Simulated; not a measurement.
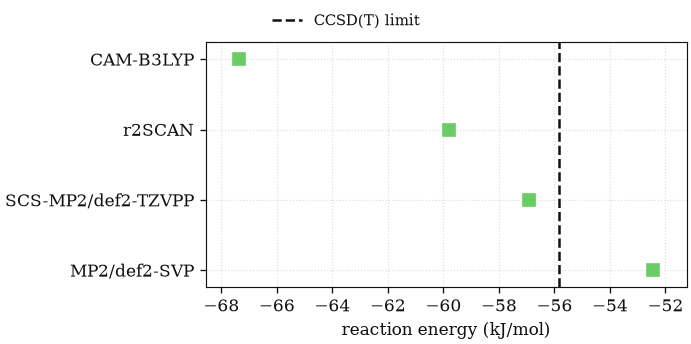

Electronic reaction energy of C₂H₇BOSi (CC1B[SiH2]O1) + H₂ ([H][H]) → CH₅BOSi (B1CO[SiH2]1) + CH₄ (C) (SMILES in brackets) at several levels (functionals in def2-TZVPP unless a basis is named), isolated molecules at PBE0-D4 triple-zeta geometries, minima by their frequencies, no zero-point or thermal terms. The line is frozen-core CCSD(T) at the basis limit (MP2 extrapolated from triple and quadruple zeta, plus CCSD(T) less MP2 in a smaller set). The distance of SCS-MP2/def2-TZVPP and MP2/def2-SVP to the limit includes basis error.

> Which level comes closest to the line (CCSD(T) limit), and which misses most?

Closest SCS-MP2/def2-TZVPP (−56.9 kJ/mol), against −55.8 kJ/mol; farthest CAM-B3LYP (−67.4 kJ/mol).

> What range do the values span, the line included?

From −67.4 kJ/mol (CAM-B3LYP) to −52.4 kJ/mol (MP2/def2-SVP).
